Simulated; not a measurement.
**Run report: BOF (charge +1), geometry relaxation**

The run: geometry relaxation of BOF, charge +1, multiplicity 2. Method and program: SPW92/6-31G**, UKS.

The geometry was optimised with SPW92/6-31G**. Figures and captions count atoms from 1; the log counts them from 0 in places.

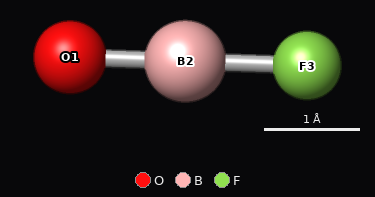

The starting structure (ball-and-stick view, seen at a tilt; atoms are numbered from 1 in the order of the input). Bond lengths as drawn: B–F 1.28 Å and B–O 1.22 Å.

### Input
```yaml
basis:
  gaussian: {orbitals: 6-31G_st__st_.json}
crystal:
  periodic: [false, false, false]
  atoms:
    - symbol: O
      position_ang: [0.958851, -0.554445, 0.524953]
    - symbol: B
      position_ang: [0.057712, 0.042117, -0.030491]
    - symbol: F
      position_ang: [-0.895151, 0.672023, -0.616858]
total_charge: 1
magnetization: {spin_polarized: true, initial_magnetization: 1}
hamiltonian: {xc: {name: SPW92}}
relax: {}
```

Run on 1 thread of Arm Neoverse V2, 24 GiB of memory available, shared host.

Run as:
```bash
dft run input.yaml --threads 1 --pin off --max-ram 2610MiB --events-out events.jsonl --progress --plain --runs-dir runs
```

### The program's output
```
The last accepted step is kept in runs//last_step.txt (removed where the run ends without a failure and the disk answers)
Functional definition: SPW92
  name "SPW92"
  exchange = slater_x
  correlation = pw_c
400 factors; their error is unknown
mean field evaluation 1: about -5379.5888 eV, gradient 5.6e1 eV
mean field evaluation 2: about -5331.9009 eV, gradient 1.3e2 eV
mean field evaluation 4: about -5386.2636 eV, gradient 2.8e1 eV
mean field evaluation 8: about -5389.3557 eV, gradient 7.5e-2 eV
mean field evaluation 16: about -5389.3557 eV, gradient 1.1e-5 eV
mean field evaluation 32: about -5389.3557 eV, gradient 3.3e-9 eV
mean field evaluation 64: about -5389.3557 eV, gradient 2.8e-5 eV
mean field -5389.35570405 eV, -198.0551690875 hartree, gradient 3.0e-6 eV, S^2 0.752356; 3 other end points of the search recorded, 0 dependent functions left out
the calculation of the forces begins
reference -5389.35571696 eV, -198.0551695616 hartree; 11, 10 occupied and 34, 35 virtual orbitals, 400 factors
relax step   1: F+E_penalty+E_count = -5389.35570405 eV  Δ(F+E_penalty+E_count) = +0.000e0 eV  max|allowed force component| = 5.989e0 eV/Å  Δτ_max = 0.0000 Å  (305 SCF iters, accepted)
these checks for a lower state are left out or cut short: starts, cluster_reference, orbital_swaps, neighbouring_geometries, increment
400 factors; their error is unknown
mean field evaluation 96: about -5389.6170 eV, gradient 5.6e-3 eV
mean field -5389.61702443 eV, -198.0647724342 hartree, gradient 1.8e-6 eV, S^2 0.752378; 0 other end points of the search recorded, 0 dependent functions left out
the calculation of the forces begins
reference -5389.61703749 eV, -198.0647729141 hartree; 11, 10 occupied and 34, 35 virtual orbitals, 400 factors
relax step   2: F+E_penalty+E_count = -5389.61702443 eV  Δ(F+E_penalty+E_count) = -2.613e-1 eV  max|allowed force component| = 2.141e0 eV/Å  Δτ_max = 0.0305 Å  (138 SCF iters, accepted)
these checks for a lower state are left out or cut short: starts, cluster_reference, orbital_swaps, neighbouring_geometries, increment
400 factors; their error is unknown
mean field evaluation 128: about -5389.6554 eV, gradient 3.8e-6 eV
mean field -5389.65543327 eV, -198.0661839331 hartree, gradient 3.8e-6 eV, S^2 0.752408; 0 other end points of the search recorded, 0 dependent functions left out
the calculation of the forces begins
reference -5389.65544637 eV, -198.0661844144 hartree; 11, 10 occupied and 34, 35 virtual orbitals, 400 factors
relax step   3: F+E_penalty+E_count = -5389.65543327 eV  Δ(F+E_penalty+E_count) = -3.841e-2 eV  max|allowed force component| = 2.212e-1 eV/Å  Δτ_max = 0.0173 Å  (143 SCF iters, accepted)
these checks for a lower state are left out or cut short: starts, cluster_reference, orbital_swaps, neighbouring_geometries, increment
400 factors; their error is unknown
mean field -5389.65629490 eV, -198.0662155974 hartree, gradient 9.4e-6 eV, S^2 0.752470; 0 other end points of the search recorded, 0 dependent functions left out
the calculation of the forces begins
reference -5389.65630806 eV, -198.0662160809 hartree; 11, 10 occupied and 34, 35 virtual orbitals, 400 factors
relax step   4: F+E_penalty+E_count = -5389.65629490 eV  Δ(F+E_penalty+E_count) = -8.616e-4 eV  max|allowed force component| = 1.887e-1 eV/Å  Δτ_max = 0.0075 Å  (49 SCF iters, accepted)
these checks for a lower state are left out or cut short: starts, cluster_reference, orbital_swaps, neighbouring_geometries, increment
400 factors; their error is unknown
mean field evaluation 160: about -5389.6568 eV, gradient 7.2e-6 eV
mean field -5389.65683031 eV, -198.0662352734 hartree, gradient 7.2e-6 eV, S^2 0.752450; 0 other end points of the search recorded, 0 dependent functions left out
the calculation of the forces begins
reference -5389.65684345 eV, -198.0662357562 hartree; 11, 10 occupied and 34, 35 virtual orbitals, 400 factors
relax step   5: F+E_penalty+E_count = -5389.65683031 eV  Δ(F+E_penalty+E_count) = -5.354e-4 eV  max|allowed force component| = 2.210e-3 eV/Å  Δτ_max = 0.0029 Å  (118 SCF iters, accepted)
400 factors; their error is unknown
mean field evaluation 192: about -5389.6568 eV, gradient 8.5e-10 eV
mean field evaluation 224: about -5389.6568 eV, gradient 4.7e-2 eV
```

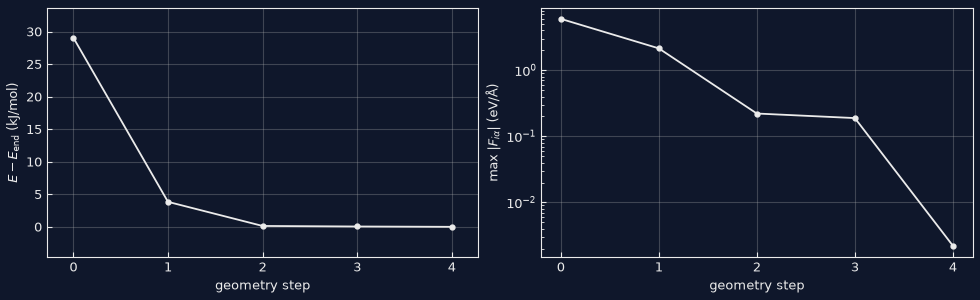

Progress of the relaxation, step by step (the first geometry is step 0 here and step 1 in the log).

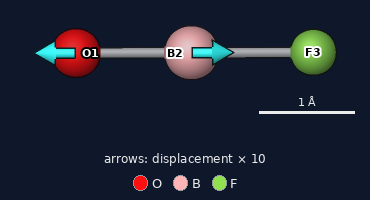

The starting structure with the displacements as teal arrows, magnified 10 times (ball-and-stick view, seen at a tilt). The two geometries are laid on each other by the best rigid fit. After 4 geometry steps the energy has fallen by 29.1 kJ/mol. The largest force component goes from 6 to 0.0022 eV/Å. The largest moves after the best rigid fit, 0.046 Å, are those of O1 and B2. By element the largest moves are B 0.046 Å, O 0.046 Å. F stays in place. Among the contacts that change: O1–B2 1.215 → 1.307 Å, B2–F3 1.284 → 1.238 Å. (Atoms are counted from 1 in the order of the input.)

```
mean field -5389.65683031 eV, -198.0662352734 hartree, gradient 7.2e-6 eV, S^2 0.752450; 3 other end points of the search recorded, 0 dependent functions left out
the calculation of the forces begins
reference -5389.65684345 eV, -198.0662357562 hartree; 11, 10 occupied and 34, 35 virtual orbitals, 400 factors
Total energy: -5389.65684345 eV, -198.0662357562 hartree
Atom 0 at     0.992700    -0.576777     0.545736 Å, force     0.000533     0.000201    -0.000263 eV/Å
Atom 1 at     0.023539     0.064589    -0.051393 Å, force    -0.002210     0.000323    -0.000145 eV/Å
Atom 2 at    -0.894827     0.671883    -0.616738 Å, force     0.001677    -0.000524     0.000408 eV/Å
Dipole moment:     0.007309    -0.004635     0.004288 e Å
```

### Trajectory as extended XYZ (Å, eV, eV/Å), 5 frames, from step=1 to step=5
```
3
Properties=species:S:1:pos:R:3:forces:R:3 step=1 energy=-5389.35570
O     0.9589   -0.5544    0.5250    4.3860  -2.9024   2.7022
B     0.0577    0.0421   -0.0305   -5.9886   3.9607  -3.6872
F    -0.8952    0.6720   -0.6169    1.6026  -1.0583   0.9850
3
Properties=species:S:1:pos:R:3:forces:R:3 step=2 energy=-5389.61702
O     0.9815   -0.5694    0.5389    1.3018  -0.8607   0.8013
B     0.0368    0.0559   -0.0434   -2.1411   1.4146  -1.3167
F    -0.8968    0.6732   -0.6179    0.8393  -0.5539   0.5155
3
Properties=species:S:1:pos:R:3:forces:R:3 step=3 energy=-5389.65543
O     0.9890   -0.5744    0.5435    0.2185  -0.1438   0.1338
B     0.0239    0.0644   -0.0512    0.0027  -0.0032   0.0032
F    -0.8915    0.6696   -0.6146   -0.2212   0.1471  -0.1370
3
Properties=species:S:1:pos:R:3:forces:R:3 step=4 energy=-5389.65629
O     0.9943   -0.5778    0.5467   -0.0601   0.0403  -0.0376
B     0.0241    0.0642   -0.0510   -0.1286   0.0839  -0.0779
F    -0.8970    0.6733   -0.6181    0.1887  -0.1242   0.1155
3
Properties=species:S:1:pos:R:3:forces:R:3 step=5 energy=-5389.65683
O     0.9927   -0.5768    0.5457    0.0005   0.0002  -0.0003
B     0.0235    0.0646   -0.0514   -0.0022   0.0003  -0.0001
F    -0.8948    0.6719   -0.6167    0.0017  -0.0005   0.0004
```

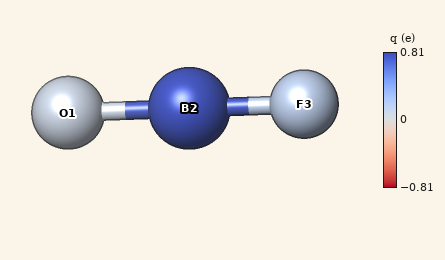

Mulliken charges, as the colour of each atom (ball-and-stick view, seen at a tilt; atoms are numbered from 1 in the order of the input). By element: O +0.08, B +0.78 and F +0.14 e.

### Key numbers

| quantity | value |
| --- | --- |
| outcome | converged |
| total energy | −198.066236 hartree |
| basis functions | 45 |
| largest force | 0.002 eV/Å |
| ⟨S²⟩ | 0.752 |
| SCF solution under orbital rotations | stable |
| wall time | 12 s |
| peak memory | 0.1 GiB |
